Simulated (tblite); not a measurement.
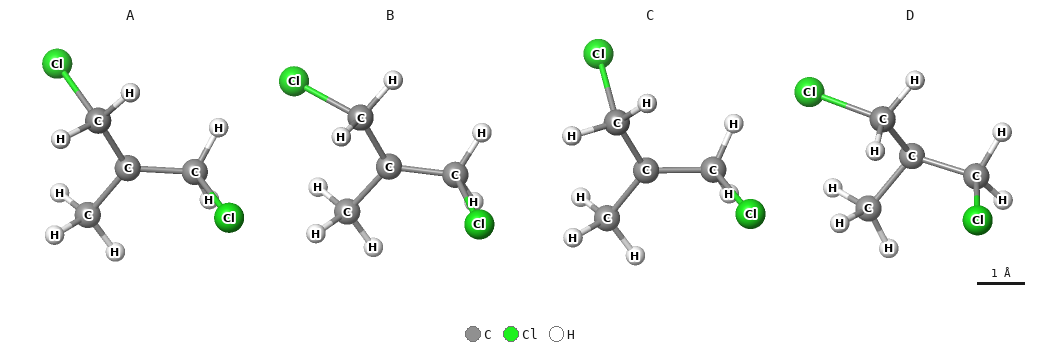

4 geometries from one relaxation of C$_{4}$H$_{7}$Cl$_{2}$ (multiplicity 2), in shuffled order. A ball-and-stick model, seen at a tilt.

Theory: tblite, GFN2-xTB geometry optimisation, gas phase. 

Question: Order the frames from highest to lowest energy.

Answer: D, B, A, C. They are steps 0, 39, 47, 75, at +23.6 kcal/mol, +2.14 kcal/mol, +1.00 kcal/mol relative to the last. The largest move after the best rigid fit is that of a Cl atom, 1.37 Å. By element the largest moves are Cl 1.37 Å, H 1.03 Å, C 0.58 Å. Some distances before and after: C–Cl 1.737 → 1.869 Å, C–Cl 1.791 → 1.866 Å, C–C 1.526 → 1.455 Å, C–H 1.139 → 1.094 Å. Among the angles between lasting bonds that change: C–C–C 106.0° → 119.7°, C–C–C 107.4° → 119.3°, C–C–H 105.5° → 113.7°. After 75 geometry steps the energy has fallen by 23.6 kcal/mol. Cost: 0.35 s on 1 thread of Arm Neoverse V2, with other jobs on the host.
